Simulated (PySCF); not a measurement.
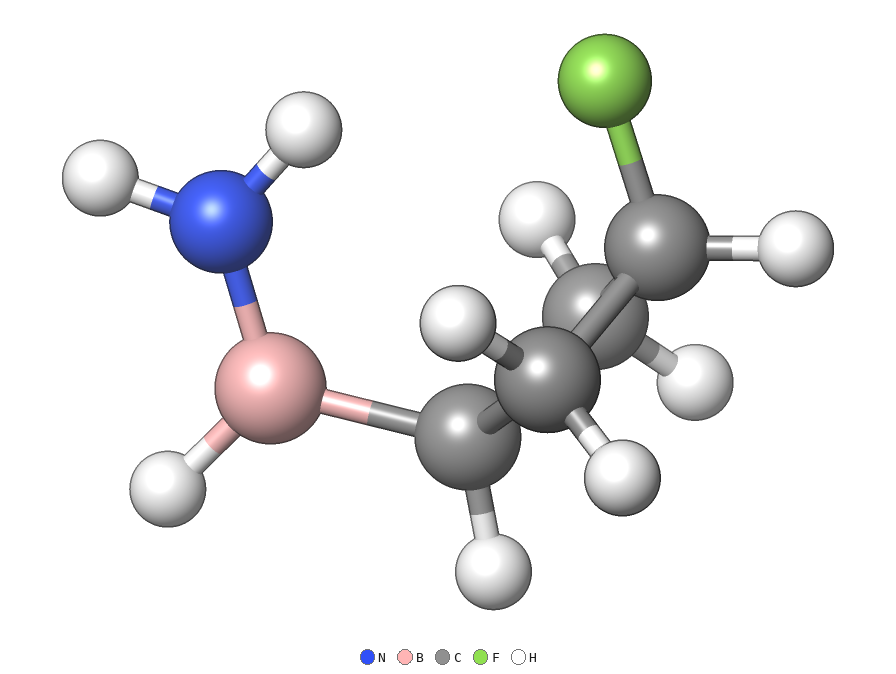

Rendered structure (ball-and-stick style).

Computed geometry: GFN2-xTB optimisation. No frequency run is at hand to confirm it as a minimum.

**Count the atoms of each element.**

C₄H₉BFN, 16 atoms: 4 carbon, 9 hydrogen, 1 boron, 1 fluorine and 1 nitrogen.

**Which point group does it belong to?**

Cs.

**Give a SMILES string for it.**

NB[C@H]1C[C@@H](F)C1

The parts below concern this one geometry. Atoms keep their numbers from picture to picture.

**Electronic properties**

No frequency run is at hand to confirm it as a minimum. Level of theory: B3LYP/pcJ-1, gas phase (PySCF 2.14.0).

Computed properties:

- dipole moment: 0.15 D
- HOMO energy (Kohn–Sham orbital): −7.63 eV
- LUMO energy (Kohn–Sham orbital): 0.27 eV
- HOMO–LUMO gap: 7.90 eV

**Spin–spin coupling**

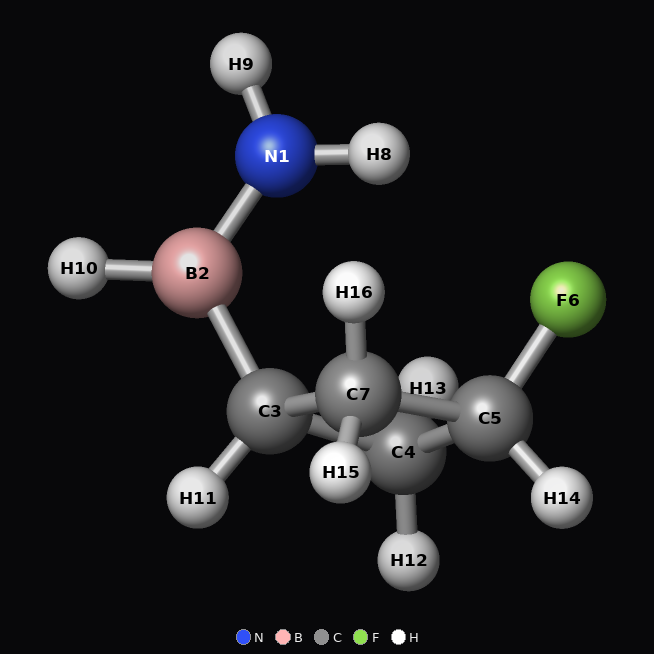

No frequency run is at hand to confirm it as a minimum. Method: B3LYP/pcJ-1 indirect spin-spin coupling, non-relativistic, gas phase (PySCF 2.14.0). Isotopes: 11B, 13C, 19F, 1H, 15N.

Give the spin–spin coupling constants of these pairs, with the number of bonds between them: N1/H8, B2/C3, B2/C4, B2/H8, C4/F6, F6/C7, F6/H14, B2/H16, B2/H12, F6/H13, F6/H15, F6/H16.

```json
{"pair": "N1, H8", "bonds apart": "1", "J (Hz)": "−83.7"}
{"pair": "B2, C3", "bonds apart": "1", "J (Hz)": "56.1"}
{"pair": "B2, C4", "bonds apart": "2", "J (Hz)": "−2.1"}
{"pair": "B2, H8", "bonds apart": "2", "J (Hz)": "−1.0"}
{"pair": "C4, F6", "bonds apart": "2", "J (Hz)": "22.0"}
{"pair": "F6, C7", "bonds apart": "2", "J (Hz)": "22.1"}
{"pair": "F6, H14", "bonds apart": "2", "J (Hz)": "65.2"}
{"pair": "B2, H16", "bonds apart": "3", "J (Hz)": "6.0"}
{"pair": "B2, H12", "bonds apart": "3", "J (Hz)": "4.4"}
{"pair": "F6, H13", "bonds apart": "3", "J (Hz)": "32.4"}
{"pair": "F6, H15", "bonds apart": "3", "J (Hz)": "28.9"}
{"pair": "F6, H16", "bonds apart": "3", "J (Hz)": "32.5"}
```

Density functionals are unreliable for couplings to fluorine, so those rows may be far off.

**Quadrupole coupling**

No frequency run is at hand to confirm it as a minimum. Electric field gradients from the ground-state density, B3LYP/pcJ-1 (PySCF 2.14.0), non-relativistic apart from any core potentials.

Give the largest field-gradient component, the quadrupole coupling constant and the asymmetry for 14N at N1 (Q = 20.44 mb), 11B at B2 (Q = 40.59 mb), 2H at H8 (Q = 2.86 mb), 2H at H9 (Q = 2.86 mb).

```tsv
atom	V_zz (a.u.)	e²qQ/h (MHz)	η
N1	−0.576	−2.77	0.78
B2	0.416	3.96	0.14
H8	0.390	0.262	0.16
H9	0.409	0.275	0.14
```

The geometry is semi-empirical. Around B such bond lengths and angles can be off by a tenth of an ångström or more and by several degrees, and values that hang on the shape move with them.

The B3LYP/pcJ-1 indirect spin-spin coupling run behind this (16 atoms in its input) took 2.7 min of wall time on one thread of Intel Xeon at 2.5 GHz, with a peak memory of 1.1 GiB. The host was shared, so the time is rough.
